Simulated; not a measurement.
# Relaxation around a Li interstitial in BAs

A Li interstitial in BAs, a crystal with space group F4̄3m: charge state +1, in a supercell of 55 atoms. The atoms were relaxed with r²SCAN.

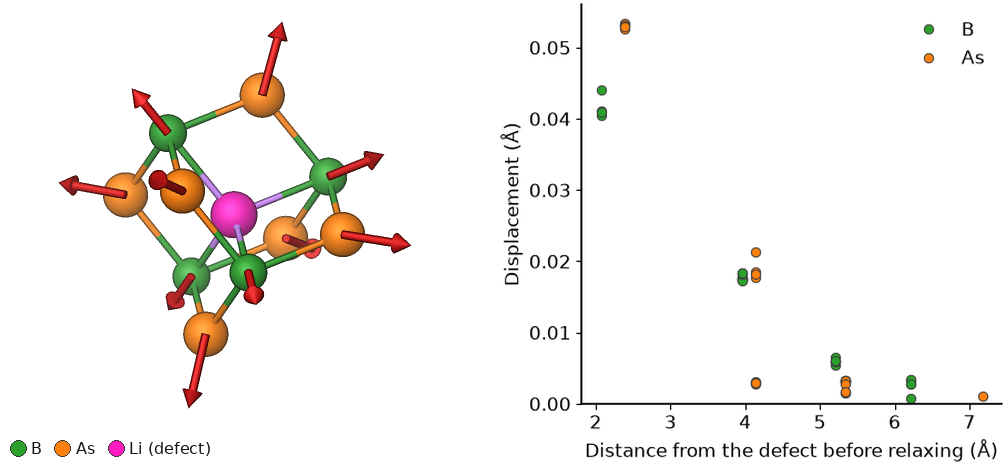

Left: the surroundings of the defect before relaxing, with arrows 28 times as long as the displacements. Right: how far each other atom moves.

The nearest neighbours of the Li atom are four B. Their distance from it grows from 2.07 to 2.11 Å on average. The largest displacement of another atom is 0.05 Å; beyond 5.1 Å, half the shortest distance between a defect and its periodic image, no atom moves by more than 0.01 Å.

Cost of the run (relaxation of atoms, r2SCAN, LiB27As27, 55 atoms, charge +1, k-mesh 2×2×2, cutoff 500 eV): 4.8 min of wall time on 4 threads of Arm Neoverse V1, shared host.
